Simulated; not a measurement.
**SnH₄Cl₂O: geometry relaxation**

System: SnH₄Cl₂O.
Method: RKS PBE-D4/def2-SVP.

The input holds or restrains some coordinates. It belongs to a series of runs on one base structure; here: pulled along the bonds that form and break, towards end A.

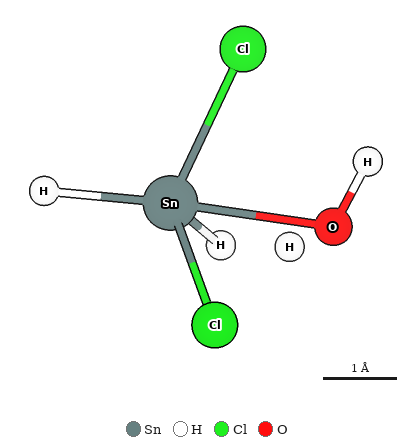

The input geometry (ball-and-stick view, seen at a tilt). Sticks mark near contacts.

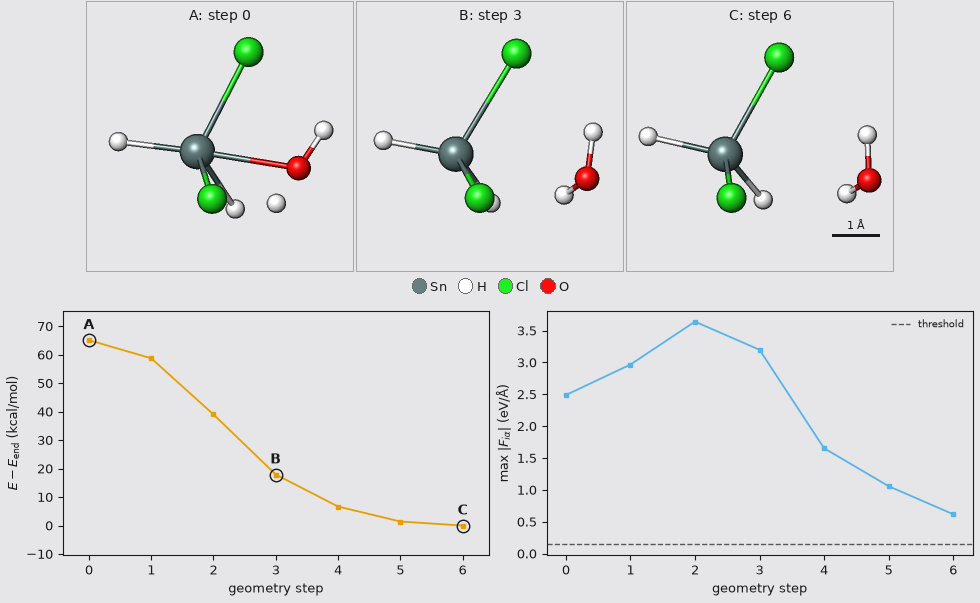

Frames of the restrained relaxation (ball-and-stick view, seen at a tilt) above the curves, on which the letters mark them (the first geometry is step 0 here and step 1 in the log).

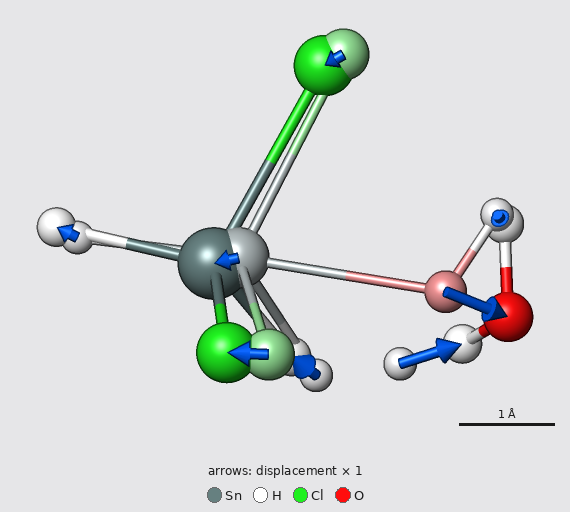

Start (faint) and end (solid) with the displacements as blue arrows, at true length (ball-and-stick view, seen at a tilt). The two geometries are laid on each other by the best rigid fit. O6 moves most after the best rigid fit: 0.79 Å. Largest moves by element: O 0.79 Å, H 0.72 Å, Cl 0.44 Å, Sn 0.27 Å. Distances before and after: Sn1–O6 2.260 → 3.151 Å, O6–H8 1.636 → 0.992 Å, Sn1–H2 2.090 → 1.739 Å, Sn1–Cl3 2.410 → 2.350 Å. New bonds form: O6–H8 (1.64 → 0.99 Å). Bonds break: Sn1–O6 (2.26 → 3.15 Å). Among the angles that change: H2–Sn1–H4 109.5° → 117.8°, H2–Sn1–Cl5 109.5° → 103.7°, H4–Sn1–Cl5 109.5° → 105.5°. The energy falls by 65.1 kcal/mol in 6 geometry steps. Largest force component: 2.5 eV/Å at the start, 0.62 eV/Å at the end. (Atoms are counted from 1 in the order of the input.)

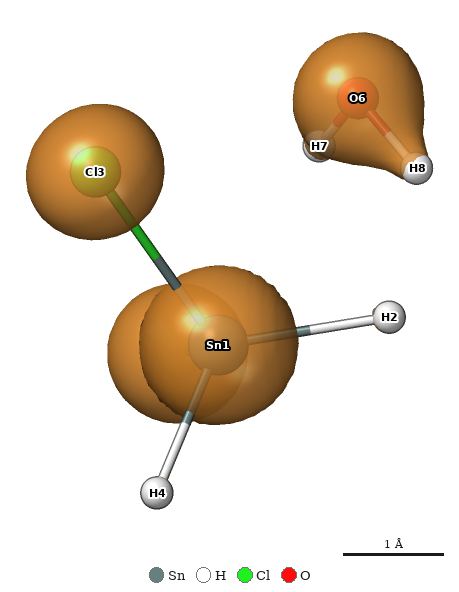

Isosurface of the total electron density at 1.5 e/Å³ (orange), seen at an oblique angle. At this value the surface falls into six separate pieces. It is pinched off along the Sn···H (2.84 Å), Sn–Cl (2.35 Å) and Sn–H (1.72 Å) contacts. On the grid the lowest density along these lines, outside the cores, is 0.1 e/Å³ (Sn···H, 2.84 Å), 0.53 e/Å³ (Sn–Cl, 2.35 Å), 2.3 e/Å³ (O–H, 0.98 Å) and 0.72 e/Å³ (Sn–H, 1.72 Å).

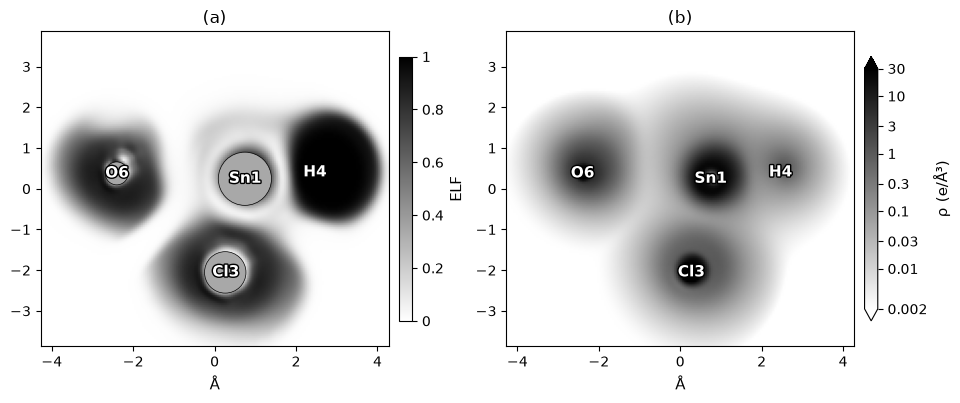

(a) ELF; (b) total electron density on the plane of atoms Cl3, Sn1 and H4. Grey discs, where drawn, cover atomic cores. Sn–Cl (2.35 Å): ρ at the midpoint is about 0.54 e/Å³; the ELF peaks at about 0.80 in the valence shell of Cl, 0.8 Å from its nucleus, and drops to about 0.15 between the two atoms. Sn–H (1.72 Å): ρ is about 1.1 e/Å³ halfway, with its minimum of 0.72 e/Å³ about 1.1 Å from Sn; the ELF climbs to about 1 towards the hydrogen, as it does in any bond to H.

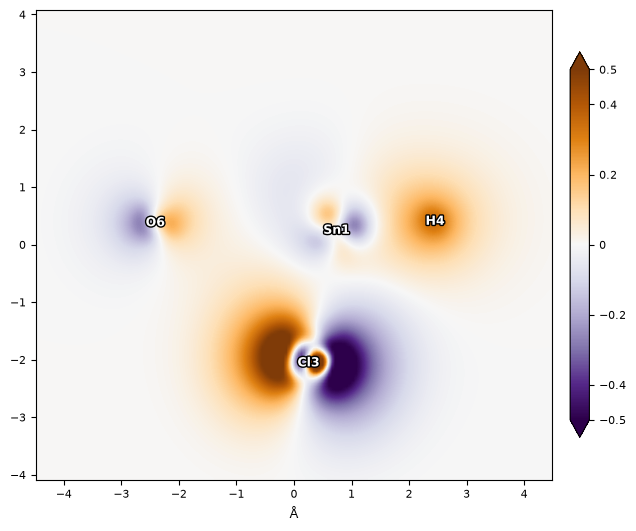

The HOMO−1 on the plane of atoms Cl3, Sn1 and H4 (values in Å⁻³ᐟ²; the overall sign is arbitrary). Its energy is −7.45 eV.

These pictures come from the run below.

**The input**
```yaml
crystal:
  periodic: [false, false, false]
  atoms:
    - { symbol: Sn, position_ang: [0.0, 0.0, 0.0] }
    - { symbol: H, position_ang: [0.0, 0.0, 2.09] }
    - { symbol: Cl, position_ang: [2.2726, 0.0, -0.8025] }
    - { symbol: H, position_ang: [-0.8195, 1.4198, -0.5794] }
    - { symbol: Cl, position_ang: [-1.1351, -1.9666, -0.8025] }
    - { symbol: O, position_ang: [1.1796, -1.7912, 0.7126] }
    - { symbol: H, position_ang: [0.6132, -2.6232, 0.6281] }
    - { symbol: H, position_ang: [0.5852, -0.8886, 1.9402] }
basis:
  gaussian: { orbitals: def2-SVP }
hamiltonian:
  xc: pbe
  dispersion: d4
relax:
  f_tol: 0.15
  max_steps: 25
  restrain:
    - { distance: [0, 5], at: 3.16, k: 30.0 }
    - { distance: [7, 1], at: 1.86, k: 30.0 }
    - { distance: [0, 1], at: 1.74, k: 30.0 }
    - { distance: [7, 5], at: 1.01, k: 30.0 }
output:
  orbitals: {}
```

Launched with:
```bash
dft run input.yaml --threads 2 --pin off --max-ram 3072MiB --backend cpu --events-out ev --progress --plain --runs-dir out
```

**Log**
```
The last accepted step is kept in [file] (removed where the run ends without a failure and the disk answers)
Engine: dft, x86_64-unknown-linux-gnu
Functional definition: PBE
  parameter kappa = 0.804
  parameter beta = 0.06672455060314922
  exchange = pbe_x(kappa = kappa, mu = beta*pi^2/3)
  correlation = pbe_c(beta = beta)
1056 factors; their error is unknown
mean field evaluation 1: about -32957.1519 eV, gradient 6.3e1 eV
mean field evaluation 2: about -32768.5434 eV, gradient 2.0e2 eV
mean field evaluation 4: about -32963.2366 eV, gradient 3.0e1 eV
mean field evaluation 8: about -32965.6047 eV, gradient 3.4e-1 eV
mean field evaluation 16: about -32965.5706 eV, gradient 2.3e-3 eV
mean field -32965.57062077 eV, -1211.4623754469 hartree, gradient 1.6e-5 eV, S^2 0.000000; 0 other end points of the search recorded, 0 dependent functions left out
the calculation of the forces begins
reference -32965.57065855 eV, -1211.4623768354 hartree; 34, 34 occupied and 62, 62 virtual orbitals, 1056 factors
relax step   1: F+E_penalty+E_count = -32965.80286960 eV  Δ(F+E_penalty+E_count) = +0.000e0 eV  max|allowed force component| = 2.489e0 eV/Å  E_restraint = 29.11234768 eV  max|allowed force component, restraints' pulls added| = 2.999e1 eV/Å  Δτ_max = 0.0000 Å  (29 SCF iters, accepted)
  distance Sn 0 - O 5 = 2.2600 Å
  distance H 7 - H 1 = 1.0745 Å
  distance Sn 0 - H 1 = 2.0900 Å
  distance H 7 - O 5 = 1.6355 Å
these checks for a lower state are left out or cut short: starts, cluster_reference, orbital_swaps, neighbouring_geometries, increment
1056 factors; their error is unknown
mean field -32965.85370883 eV, -1211.4727787415 hartree, gradient 1.2e-5 eV, S^2 0.000000; 0 other end points of the search recorded, 0 dependent functions left out
the calculation of the forces begins
reference -32965.85374658 eV, -1211.4727801288 hartree; 34, 34 occupied and 62, 62 virtual orbitals, 1056 factors
relax step   2: F+E_penalty+E_count = -32966.07888386 eV  Δ(F+E_penalty+E_count) = -2.760e-1 eV  max|allowed force component| = 2.968e0 eV/Å  E_restraint = 14.27267382 eV  max|allowed force component, restraints' pulls added| = 2.204e1 eV/Å  Δτ_max = 0.1942 Å  (36 SCF iters, accepted)
  distance Sn 0 - O 5 = 2.4824 Å
  distance H 7 - H 1 = 1.3545 Å
  distance Sn 0 - H 1 = 2.0198 Å
  distance H 7 - O 5 = 1.4082 Å
these checks for a lower state are left out or cut short: starts, cluster_reference, orbital_swaps, neighbouring_geometries, increment
1056 factors; their error is unknown
mean field evaluation 32: about -32966.7241 eV, gradient 7.4e-2 eV
mean field -32966.72407230 eV, -1211.5047640090 hartree, gradient 2.3e-5 eV, S^2 0.000000; 0 other end points of the search recorded, 0 dependent functions left out
the calculation of the forces begins
reference -32966.72411019 eV, -1211.5047654011 hartree; 34, 34 occupied and 62, 62 virtual orbitals, 1056 factors
relax step   3: F+E_penalty+E_count = -32966.93468280 eV  Δ(F+E_penalty+E_count) = -8.558e-1 eV  max|allowed force component| = 3.641e0 eV/Å  E_restraint = 5.36614991 eV  max|allowed force component, restraints' pulls added| = 1.292e1 eV/Å  Δτ_max = 0.1949 Å  (34 SCF iters, accepted)
  distance Sn 0 - O 5 = 2.6775 Å
  distance H 7 - H 1 = 1.6195 Å
  distance Sn 0 - H 1 = 1.9282 Å
  distance H 7 - O 5 = 1.1880 Å
these checks for a lower state are left out or cut short: starts, cluster_reference, orbital_swaps, neighbouring_geometries, increment
1056 factors; their error is unknown
mean field -32967.64147699 eV, -1211.5384780093 hartree, gradient 7.9e-6 eV, S^2 0.000000; 0 other end points of the search recorded, 0 dependent functions left out
the calculation of the forces begins
reference -32967.64151500 eV, -1211.5384794062 hartree; 34, 34 occupied and 62, 62 virtual orbitals, 1056 factors
relax step   4: F+E_penalty+E_count = -32967.84899739 eV  Δ(F+E_penalty+E_count) = -9.143e-1 eV  max|allowed force component| = 3.200e0 eV/Å  E_restraint = 0.99919461 eV  max|allowed force component, restraints' pulls added| = 5.591e0 eV/Å  Δτ_max = 0.1905 Å  (32 SCF iters, accepted)
  distance Sn 0 - O 5 = 2.9120 Å
  distance H 7 - H 1 = 1.8330 Å
  distance Sn 0 - H 1 = 1.8058 Å
  distance H 7 - O 5 = 1.0166 Å
these checks for a lower state are left out or cut short: starts, cluster_reference, orbital_swaps, neighbouring_geometries, increment
1056 factors; their error is unknown
mean field -32968.13079738 eV, -1211.5564602019 hartree, gradient 1.0e-5 eV, S^2 0.000000; 0 other end points of the search recorded, 0 dependent functions left out
the calculation of the forces begins
reference -32968.13083513 eV, -1211.5564615892 hartree; 34, 34 occupied and 62, 62 virtual orbitals, 1056 factors
relax step   5: F+E_penalty+E_count = -32968.33635555 eV  Δ(F+E_penalty+E_count) = -4.874e-1 eV  max|allowed force component| = 1.655e0 eV/Å  E_restraint = 0.08033682 eV  max|allowed force component, restraints' pulls added| = 2.271e0 eV/Å  Δτ_max = 0.1948 Å  (32 SCF iters, accepted)
  distance Sn 0 - O 5 = 3.0902 Å
  distance H 7 - H 1 = 1.8690 Å
  distance Sn 0 - H 1 = 1.7515 Å
  distance H 7 - O 5 = 0.9937 Å
these checks for a lower state are left out or cut short: starts, cluster_reference, orbital_swaps, neighbouring_geometries, increment
1056 factors; their error is unknown
mean field -32968.36355759 eV, -1211.5650139822 hartree, gradient 1.3e-5 eV, S^2 0.000000; 0 other end points of the search recorded, 0 dependent functions left out
the calculation of the forces begins
reference -32968.36359549 eV, -1211.5650153749 hartree; 34, 34 occupied and 62, 62 virtual orbitals, 1056 factors
relax step   6: F+E_penalty+E_count = -32968.56491158 eV  Δ(F+E_penalty+E_count) = -2.286e-1 eV  max|allowed force component| = 1.059e0 eV/Å  E_restraint = 0.01516776 eV  max|allowed force component, restraints' pulls added| = 7.751e-1 eV/Å  Δτ_max = 0.2000 Å  (28 SCF iters, accepted)
  distance Sn 0 - O 5 = 3.1352 Å
  distance H 7 - H 1 = 1.8662 Å
  distance Sn 0 - H 1 = 1.7449 Å
  distance H 7 - O 5 = 0.9918 Å
these checks for a lower state are left out or cut short: starts, cluster_reference, orbital_swaps, neighbouring_geometries, increment
1056 factors; their error is unknown
mean field evaluation 64: about -32968.4284 eV, gradient 3.0e-4 eV
mean field -32968.42841083 eV, -1211.5673972946 hartree, gradient 1.2e-5 eV, S^2 0.000000; 0 other end points of the search recorded, 0 dependent functions left out
the calculation of the forces begins
reference -32968.42844896 eV, -1211.5673986957 hartree; 34, 34 occupied and 62, 62 virtual orbitals, 1056 factors
relax step   7: F+E_penalty+E_count = -32968.62649237 eV  Δ(F+E_penalty+E_count) = -6.158e-2 eV  max|allowed force component| = 6.189e-1 eV/Å  E_restraint = 0.00739712 eV  max|allowed force component, restraints' pulls added| = 1.397e-1 eV/Å  Δτ_max = 0.1990 Å  (28 SCF iters, accepted)
  distance Sn 0 - O 5 = 3.1507 Å
  distance H 7 - H 1 = 1.8686 Å
  distance Sn 0 - H 1 = 1.7387 Å
  distance H 7 - O 5 = 0.9918 Å
1056 factors; their error is unknown
mean field -32968.42841083 eV, -1211.5673972946 hartree, gradient 1.2e-5 eV, S^2 0.000000; 1 other end points of the search recorded, 0 dependent functions left out
the calculation of the forces begins
reference -32968.42844896 eV, -1211.5673986957 hartree; 34, 34 occupied and 62, 62 virtual orbitals, 1056 factors
Total energy: -32968.62653050 eV, -1211.5746780582 hartree
Atom 0 at    -0.037431     0.259253    -0.063538 Å, force     0.021021    -0.175155     0.221857 eV/Å
Atom 1 at     0.019833     0.090434     1.665979 Å, force    -0.056978     0.258132    -0.177646 eV/Å
Atom 2 at     2.115003     0.410411    -0.994222 Å, force     0.011660     0.035424    -0.050809 eV/Å
Atom 3 at    -0.961729     1.559734    -0.714041 Å, force     0.001767     0.002588     0.007770 eV/Å
Atom 4 at    -1.134749    -1.732136    -0.790860 Å, force     0.022533     0.026113    -0.041678 eV/Å
Atom 5 at     1.311407    -2.214251     1.346935 Å, force    -0.546096     0.464175     0.212566 eV/Å
Atom 6 at     0.594011    -2.629765     0.818269 Å, force     0.124289     0.007603     0.077704 eV/Å
Atom 7 at     0.789654    -1.593480     1.917979 Å, force     0.421805    -0.618880    -0.249765 eV/Å
Dipole moment:    -0.478617     0.413187     0.281231 e Å
```

**Trajectory as extended XYZ (Å, eV, eV/Å), 7 frames, from step=1 to step=7**
```
8
Properties=species:S:1:pos:R:3:forces:R:3 step=1 energy=-32965.80287
Sn    0.0000    0.0000    0.0000    1.6873  -1.8454  -0.5116
H     0.0000    0.0000    2.0900    0.6018  -0.7856  -0.3365
Cl    2.2726    0.0000   -0.8025   -0.1323   1.4234  -0.6269
H    -0.8195    1.4198   -0.5794   -0.0451  -0.0657   0.3189
Cl   -1.1351   -1.9666   -0.8025   -1.0758   0.3763  -0.5126
O     1.1796   -1.7912    0.7126   -1.4030   0.0362   2.4895
H     0.6132   -2.6232    0.6281    0.4626   1.0058   0.2323
H     0.5852   -0.8886    1.9402   -0.0956  -0.1450  -1.0532
8
Properties=species:S:1:pos:R:3:forces:R:3 step=2 energy=-32966.07888
Sn   -0.0612    0.0987    0.0148    2.3810  -2.8376   0.7085
H    -0.0577    0.0887    2.0346    0.1475  -0.1839  -1.1870
Cl    2.2672    0.0115   -0.8054   -0.8745   1.1049  -0.2219
H    -0.8229    1.4244   -0.5787   -0.7071   1.0579  -0.4304
Cl   -1.1422   -1.9599   -0.8051   -0.4173   0.8667  -0.0402
O     1.2221   -1.8570    0.8458   -1.6340   1.7610   2.9676
H     0.6122   -2.6230    0.6302    0.1315   0.7236   0.6638
H     0.6786   -1.0332    1.8502    0.9729  -2.4926  -2.4604
8
Properties=species:S:1:pos:R:3:forces:R:3 step=3 energy=-32966.93468
Sn   -0.1126    0.1860    0.0358    2.7858  -3.5745   1.2604
H    -0.1059    0.1626    1.9638   -0.1273   0.1480  -1.4249
Cl    2.2522    0.0204   -0.8045   -1.3249   0.9326   0.0479
H    -0.8361    1.4453   -0.5900   -1.2005   1.9178  -1.0583
Cl   -1.1409   -1.9468   -0.8014   -0.0546   1.1528   0.2298
O     1.2601   -1.9142    0.9705   -1.8275   1.9477   2.8282
H     0.6113   -2.6159    0.6413    0.2476   1.1168   0.9332
H     0.7678   -1.1872    1.7709    1.5014  -3.6413  -2.8164
8
Properties=species:S:1:pos:R:3:forces:R:3 step=4 energy=-32967.84900
Sn   -0.1491    0.2584    0.0516    2.4722  -3.1997   0.5534
H    -0.1306    0.2024    1.8564   -0.1464   0.1372  -0.8330
Cl    2.2083    0.0435   -0.7983   -1.4581   0.7470   0.2344
H    -0.8740    1.5061   -0.6282   -1.0198   1.6046  -0.9970
Cl   -1.1349   -1.9097   -0.7895    0.1408   1.2392   0.3877
O     1.3211   -2.0175    1.1185   -1.3258   0.0929   0.4651
H     0.6120   -2.5894    0.6649    0.7923   1.1509   0.9684
H     0.8433   -1.3437    1.7112    0.5448  -1.7723  -0.7790
8
Properties=species:S:1:pos:R:3:forces:R:3 step=5 energy=-32968.33636
Sn   -0.1278    0.2601    0.0184    0.9842  -1.2294  -0.1396
H    -0.1139    0.1733    1.7677   -0.0942   0.1145  -0.3092
Cl    2.1385    0.1090   -0.8015   -0.7493   0.4223   0.0882
H    -0.9204    1.5722   -0.6822   -0.2583   0.3369  -0.2634
Cl   -1.1401   -1.8328   -0.7666    0.1129   0.7351   0.2237
O     1.3619   -2.1464    1.2588   -1.6548  -0.2791  -0.7073
H     0.6276   -2.5705    0.6744    1.3182   0.8489   1.2181
H     0.8702   -1.4148    1.7175    0.3413  -0.9491  -0.1105
8
Properties=species:S:1:pos:R:3:forces:R:3 step=6 energy=-32968.56491
Sn   -0.0788    0.2500   -0.0638    0.2509  -0.4144   0.3468
H    -0.0510    0.0865    1.6732   -0.0882   0.2469  -0.2285
Cl    2.1378    0.2523   -0.8756   -0.1835   0.1688  -0.1081
H    -0.9565    1.5774   -0.7008   -0.0227   0.0658  -0.1128
Cl   -1.1884   -1.7553   -0.7743    0.0852   0.1817  -0.0149
O     1.3567   -2.1742    1.3116   -1.0589   0.1530  -0.2233
H     0.6261   -2.5513    0.7402    0.6452   0.2653   0.5901
H     0.8501   -1.5351    1.8760    0.3720  -0.6672  -0.2492
8
Properties=species:S:1:pos:R:3:forces:R:3 step=7 energy=-32968.62649
Sn   -0.0374    0.2593   -0.0635    0.0210  -0.1752   0.2219
H     0.0198    0.0904    1.6660   -0.0570   0.2581  -0.1776
Cl    2.1150    0.4104   -0.9942    0.0117   0.0354  -0.0508
H    -0.9617    1.5597   -0.7140    0.0018   0.0026   0.0078
Cl   -1.1347   -1.7321   -0.7909    0.0225   0.0261  -0.0417
O     1.3114   -2.2143    1.3469   -0.5461   0.4642   0.2126
H     0.5940   -2.6298    0.8183    0.1243   0.0076   0.0777
H     0.7897   -1.5935    1.9180    0.4218  -0.6189  -0.2498
```

**Summary**

| quantity | value |
| --- | --- |
| outcome | converged under the restraints of the input |
| total energy | −32968.6265 eV |
| mean-field energy | −32968.4284 eV |
| largest force (length of the vector) at the end, held atoms and coordinates included | 0.790 eV/Å |
| hardware | 2 threads of AMD EPYC (Zen 3), 192 GiB of memory available, shared host |
| wall time | 14 s (CPU time 27 s) |
| peak memory | 0.16 GiB |
